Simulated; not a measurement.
# CdSe monolayer: modes against uniaxial strain along the armchair direction, normal to a, with the width clamped, part 3 of 3

Wanted: the shifts of the zone-centre modes of CdSe monolayer with strain.

DFT PBEsol, scalar-relativistic, plane waves, PAW; PAW set soft_1.

So far, highest optical mode at the zone centre (no LO-TO term) (cm⁻¹): step 4 (modes at rest) 213; step 6 (strain 5 %) 192.

## (7) A member of the series: uniaxial strain of -3 % along the armchair direction, normal to a, with the width clamped (continued)

Step by step:

```csv
step,energy less that of the first step (eV),largest force component (eV/Å)
1,0.0000,0.1140
2,-0.0011,0.0201
3,-0.0014,0.0027
4,-0.0014,0.0001
```

Forces are held to the 2 operations that the run works with; a distortion that breaks them can't arise in this run.

The atoms that moved most (Å):

```csv
atom,dx,dy,dz,length
Cd1,0.000,-0.007,0.020,0.021
Se2,0.000,0.007,-0.020,0.021
```

The relaxed structure:

```
Cd Se
1.0
     4.36146    0.00000    0.00000
    -2.18073    3.66382    0.00000
     0.00000    0.00000   24.40000
Cd Se
1 1
Direct
  0.33080 0.66160 0.41847
  0.66920 0.33840 0.40121
```

Numbers from this step:

| Quantity | Value |
| --- | --- |
| gap on the k-mesh | 1.283 eV |
| area per atom | 7.99 Å² |

The largest force component left is 0.094 meV/Å.

## (8) Modes of this member: uniaxial strain of -3 % along the armchair direction, normal to a, with the width clamped

The zone-centre modes follow for uniaxial strain of -3 % along the armchair direction, normal to a, with the width clamped.

Input file input.yaml:

```yaml
crystal:
  lattice:
    - [4.36145681, 0.0, 0.0]
    - [-2.180728405, 3.6638184232, 0.0]
    - [0.0, 0.0, 24.4]
  atoms:
    - { symbol: Cd, position: [0.3307975284, 0.6615950568, 0.4184651146] }
    - { symbol: Se, position: [0.6692024716, 0.3384049432, 0.4012070166] }
  periodic: [true, true, false]
kpoints:
  mp_grid: { grid: [9, 9, 1] }
hamiltonian:
  xc: pbesol
  pseudopotentials: { kind: paw, paw: { folder: soft_1 }, xc_functional: pbe }
scf:
  occupations: { method: fixed }
output:
  eigenvalues: true
phonons:
  method: dfpt
```

Launch:

```sh
dft run input.yaml --threads 4 --pin off --max-ram 16384MiB --backend cpu --events-out ev --progress --plain --runs-dir out
```

Numbers of over 12 decimals in the logs are rounded to 6 here.

Log:

```text
zone centre: on kpoints.mp_grid the ground state, and the responses unless they are solved on pairs of k-points, stand on 25 of the mesh's 81 k-points, reduced under 2 symmetry operations, with k and −k counted as one. Each operation leaves every solved displacement unchanged or reverses it
[...]
Crystal: 2 atoms, lattice volume = 389.902 Å³
[...]
k-point 2: bands = [... 14 lower, -12.8217, -7.6660, -6.6072, -6.2751, -2.6911, -0.9011 (-0.9012°), 0.2098, 0.4846]
  k-point 24: bands = [... 14 lower, -12.7190, -8.9675, -7.2934, -6.1495, -1.8613, -0.2445 (-0.2445°), 0.5067, 1.2480]
  ° read free of the cell's end (the report's vacuum.weakly_bound_levels)
[...]
ASR residual: 3.520e-5 → 0.000e0 eV/Å²; symmetrization residual: 8.594e-6 eV/Å²
  ASR residual per site (eV/Å²): 3.52e-5 2.59e-5
  Γ frequencies (cm⁻¹): 0.00 0.00 0.00 73.24 218.59 223.27
[...]
[key lines of the parts left out:]
SCF converged after 11 iterations
Free energy (F): -13608.826559 eV
Fermi energy:    -5.440695 eV
```

Elapsed: 47 s, on 4 threads of Arm Neoverse V1, shared host; peak memory 1.2 GiB; 3 min of CPU time.

Numbers from this step:

* sum-rule residual before enforcement: 3.52e-5 eV/Å²
* point group: m
* highest optical mode at the zone centre (no LO-TO term): 223.3 cm⁻¹
* lowest optical zone-centre mode: 73.24 cm⁻¹

Without the LO-TO term. Patterns of degenerate modes are one choice out of their space. Modes at Γ, with each element's share of the kinetic energy:

```csv
mode,frequency (cm⁻¹),symmetry,Cd %,Se %
1,0.0,acoustic,59,41
2,0.0,acoustic,59,41
3,0.0,acoustic,59,41
4,73.2,A',41,59
5,218.6,A',41,59
6,223.3,A'',41,59
```

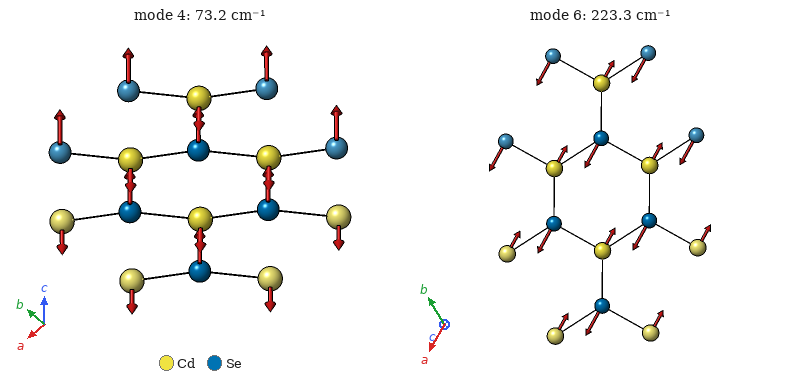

Displacement patterns of modes 4 and 6 at Γ; arrows are exaggerated. 2×2×1 cells are drawn. Some periodic images of atoms are drawn too.

The lowest optical mode is real, 73.2 cm⁻¹, and the highest lies at 223.3 cm⁻¹.

For the highest optical mode at the zone centre (no LO-TO term), step 4 gave 213 cm⁻¹; this run, with strain -3 %, gives 223 cm⁻¹ (+5 %).

## (9) All members side by side

The members are set side by side, also those not shown above.

Energies are extrapolated to zero smearing, and E0 is that at rest; the cell is clamped and the atoms are relaxed. State of the crystal along the series:

```csv
strain (%),E - E0 (meV/atom),gap on mesh (eV)
-3,7.552,1.283
-2,3.365,1.274
-1,0.8398,1.262
0,0,1.247
1,0.859,1.164
2,3.426,1.078
3,7.704,0.9914
4,13.7,0.9105
5,21.6,0.845
```

Optical modes are counted from below at rest and tracked from member to member by their patterns, and modes that stay within 0.3 cm⁻¹ of each other stand once; labels, where given, are those at rest, then, where named, those of the strained cell; the cell is clamped and the atoms are relaxed. Optical modes along the series:

```csv
strain (%),optical mode 1 A1 to A' (cm⁻¹),optical mode 2 E to A'' single part (cm⁻¹),optical mode 3 E to A' single part (cm⁻¹)
-3,73.24,223.3,218.6
-2,66.94,219.8,217.1
-1,60.06,216.3,215.2
0,52.43,212.7,212.7
1,44.7,208.9,209.7
2,35.02,205.2,206.2
3,22.13,201.4,202.3
4,10.69,197.1,197.3
5,20.86,191.6,190.6
```

Value and slope at zero strain of a cubic (a lower polynomial where under five rows exist) through the rows within 2 % of rest. Slopes at rest:

```csv
mode,frequency (cm⁻¹),shift per percent of strain (cm⁻¹)
optical mode 2 E to A'' single part,212.7,-3.68
optical mode 3 E to A' single part,212.7,-2.76
```

## (10) Summary of results

```yaml
members: 9
highest_optical_mode_at_the_zone_centre_no_lo_to_term_at_rest: 212.7 cm⁻¹
optical_mode_2_e_to_a_single_part_shift_per_percent: -3.68 cm⁻¹
optical_mode_3_e_to_a_single_part_shift_per_percent: -2.76 cm⁻¹
```

What this shows: The strain lowers the symmetry: the level at 212.7 cm⁻¹ splits, into 191.6 and 190.6 cm⁻¹ at +5 %. The fastest shift in the table of slopes is -3.7 cm⁻¹ for each percent (optical mode 2 E to A'' single part). The width is clamped, so the contraction across the strain that a free sheet shows is left out. These are harmonic frequencies at zero temperature: anharmonic shifts, linewidths and thermal expansion are left out. The starting cell was built on a prototype and not taken from a measurement. The PAW files were made for PBE; the program adapts parts of them to the functional of the run, but their partial waves stay those of PBE, an approximation that was not tested in this session. Only the zone centre was solved, so an instability at another wavevector cannot show here. In a sheet the LO-TO splitting vanishes at the zone centre, so no such term is missing here.

[Logs are printed without paths, hosts, clocks, repeated set-up lines and the standing remarks that a program may print on its own settings, such as how far it seeks lower states.]

[Hosts, paths, dates, database ids (printed as entryN), source tags and the programs' standing remarks are cut or masked in the printed files.]
